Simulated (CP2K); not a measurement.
**CHBClF2N (SMILES [H]/N=C(\F)B(F)Cl) at GFN1-xTB**

What is the vertical singlet–triplet gap of CHBClF2N at GFN1-xTB? 

The calculation is run with CP2K 2026.2.

4 further runs of the same task are left out: 1 that didn't finish, 3 set aside as unsound or not needed.

## (1) Starting point

The species is CHBClF2N (7 atoms), meant as a singlet with charge 0. As SMILES, `[H]/N=C(\F)B(F)Cl`. Geometry: relaxed at GFN2-xTB. This is one conformer, not always the lowest.

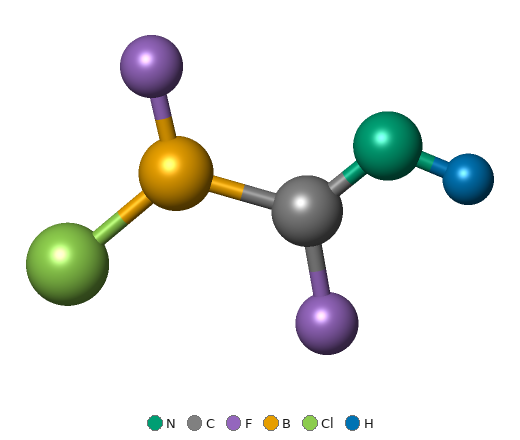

The structure, seen from a chosen angle (nitrogen teal, carbon grey, fluorine purple, boron amber, chlorine green, hydrogen blue).

## (2) The energy at GFN1-xTB

File molecule.xyz:

```xyz
7

N      0.856710    -1.238610     0.192110
C     -0.097240    -0.445440     0.152200
F     -1.361200    -0.842690     0.523080
B      0.024740     1.069300    -0.320790
F      1.205700     1.507120    -0.703650
Cl    -1.290500     2.134470    -0.354200
H      0.661780    -2.184150     0.511250
```

File run.inp:

```
&GLOBAL
 PROJECT run
 RUN_TYPE ENERGY
 PRINT_LEVEL MEDIUM
&END GLOBAL

&FORCE_EVAL
 METHOD QS
 &DFT
  CHARGE 0
  MULTIPLICITY 1
  &QS
   METHOD XTB
   EPS_DEFAULT 1.0E-10
   &XTB
    GFN_TYPE 1
    CHECK_ATOMIC_CHARGES F
   &END XTB
  &END QS
  &POISSON
   PERIODIC NONE
   POISSON_SOLVER ANALYTIC
  &END POISSON
  ! self-consistent field
  &SCF
   SCF_GUESS ATOMIC
   EPS_SCF 1.0E-06
   MAX_SCF 150
   &DIAGONALIZATION
    ALGORITHM STANDARD
   &END DIAGONALIZATION
   &MIXING
    METHOD BROYDEN_MIXING
    ALPHA 0.2
    NBUFFER 8
   &END MIXING
  &END SCF
  ! extra output
  &PRINT
   &MOMENTS
    PERIODIC F
    REFERENCE COM
    MAX_MOMENT 1
   &END MOMENTS
   &MO ON
    ENERGIES T
    OCCUPATION_NUMBERS T
    NDIGITS 6
    &EACH
     QS_SCF 0
    &END EACH
    ADD_LAST NUMERIC
   &END MO
   &HIRSHFELD OFF
   &END HIRSHFELD
  &END PRINT
 &END DFT
 ! atoms, cell and kinds
 &SUBSYS
  &CELL
   ABC [angstrom] 18.6 20.3 17.2
   PERIODIC NONE
  &END CELL
  &TOPOLOGY
   COORD_FILE_NAME molecule.xyz
   COORD_FILE_FORMAT XYZ
   &CENTER_COORDINATES
   &END CENTER_COORDINATES
  &END TOPOLOGY
 &END SUBSYS
&END FORCE_EVAL
```

Launch:

```bash
OMP_NUM_THREADS=1 cp2k.psmp -i run.inp > run.out 2>&1
```

Output:

```text
CP2K| version string:                                       CP2K version 2026.2
[...]
 GLOBAL| Method name                                                        CP2K
[...]
 GLOBAL| Run type                                                         ENERGY
[...]
                             - Atoms:                                          7
[...]
                             - Spherical basis functions:                     31
[...]
 Number of electrons:                                                         34
[...]
     1 NoMix/Diag. 0.20E+00    0.0     1.15976934       -21.6361677013 -2.16E+01
[...]
    33 Broy./Diag. 0.20E+00    0.0     0.00000063       -21.8528529006 -3.25E-08
  *** SCF run converged in    33 steps ***
[...]
 TB_DIPOLE| Moment [Debye]         -0.08177239      -0.27369572       0.11318916
 TB_DIPOLE| Derivative [a.u.]       0.00000000       0.00000000       0.00000000
[...]
 ENERGY| Total FORCE_EVAL ( QS ) energy [hartree]            -21.852852900629898
[...]
```

Run time: 0.59 s. Hardware: 1 thread of Arm Neoverse N1, shared host; peak memory 0.15 GiB.

## (3) The triplet at the same level

molecule.xyz is that of step 2.

File mol.inp:

```
&GLOBAL
  PROJECT_NAME mol
  RUN_TYPE ENERGY
  PRINT_LEVEL MEDIUM
&END GLOBAL

&FORCE_EVAL
  METHOD QUICKSTEP
  &DFT
    CHARGE 0
    MULTIPLICITY 3
    UNRESTRICTED_KOHN_SHAM T
    &QS
      METHOD XTB
      EPS_DEFAULT 1.0E-10
      &XTB
        GFN_TYPE 1
        CHECK_ATOMIC_CHARGES F
      &END XTB
    &END QS
    &POISSON
      PERIODIC NONE
      POISSON_SOLVER ANALYTIC
    &END POISSON
    ! SCF settings
    &SCF
      SCF_GUESS ATOMIC
      EPS_SCF 1.0E-06
      MAX_SCF 40
      &OT ON
        MINIMIZER DIIS
        PRECONDITIONER FULL_ALL
      &END OT
      &OUTER_SCF
        EPS_SCF 1.0E-06
        MAX_SCF 10
      &END OUTER_SCF
    &END SCF
    ! extra output
    &PRINT
      &MOMENTS
        PERIODIC F
        REFERENCE COM
        MAX_MOMENT 1
      &END MOMENTS
      &MO_CUBES
        NLUMO 1
        NHOMO -1
        WRITE_CUBE F
      &END MO_CUBES
      &HIRSHFELD OFF
      &END HIRSHFELD
    &END PRINT
  &END DFT
  ! structure
  &SUBSYS
    &CELL
      ABC [angstrom] 18.6 20.3 17.2
      PERIODIC NONE
    &END CELL
    &TOPOLOGY
      COORD_FILE_NAME molecule.xyz
      COORD_FILE_FORMAT XYZ
      &CENTER_COORDINATES
      &END CENTER_COORDINATES
    &END TOPOLOGY
  &END SUBSYS
&END FORCE_EVAL
```

Launch:

```bash
OMP_NUM_THREADS=1 cp2k.psmp -i mol.inp -o mol.out
```

Output:

```text
CP2K| version string:                                       CP2K version 2026.2
[...]
 GLOBAL| Method name                                                        CP2K
[...]
 GLOBAL| Run type                                                         ENERGY
[...]
                             - Atoms:                                          7
[...]
                             - Spherical basis functions:                     31
[...]
 Number of electrons:                                                         18
[...]
     1 OT DIIS     0.15E+00    0.0     0.05641334       -21.5036371346 -2.15E+01
[...]
    18 OT DIIS     0.15E+00    0.0     0.00000054       -21.7073975685 -3.32E-10
  *** SCF run converged in    18 steps ***
[...]
 TB_DIPOLE| Moment [Debye]         -0.44919335      -0.62022620       0.29444546
 TB_DIPOLE| Derivative [a.u.]       0.00000000       0.00000000       0.00000000
[...]
 ENERGY| Total FORCE_EVAL ( QS ) energy [hartree]            -21.707397568477422
[...]
```

Wall time 0.99 s (1 thread of Arm Neoverse N1, shared host); peak memory 0.15 GiB.

## (4) Outcome

Level: GFN1-xTB.

| quantity | value |
| --- | --- |
| singlet: total energy | -21.85285 Eh |
| singlet: dipole moment (from atomic charges alone) | 0.31 D |
| singlet: HOMO energy | -12.69 eV |
| singlet: dispersion energy | -5.62 kJ/mol |
| triplet: total energy | -21.70740 Eh |
| triplet: dipole moment (from atomic charges alone) | 0.82 D |
| triplet: HOMO energy (highest over α and β) | -8.54 eV |
| triplet: dispersion energy | -5.62 kJ/mol |
| vertical energy of the triplet above the singlet | 3.958 eV |

What this shows: The method runs without spin polarisation, so open shells lack the exchange term that lowers high spin: such gaps come out too high and can have the wrong sign. At this shape the triplet lies 3.96 eV (91 kcal/mol) above the singlet. The dipole (singlet) comes from point charges on the atoms alone, without atomic dipoles, so it is partial. The dipole (triplet) comes from point charges on the atoms alone, without atomic dipoles, so it is partial.
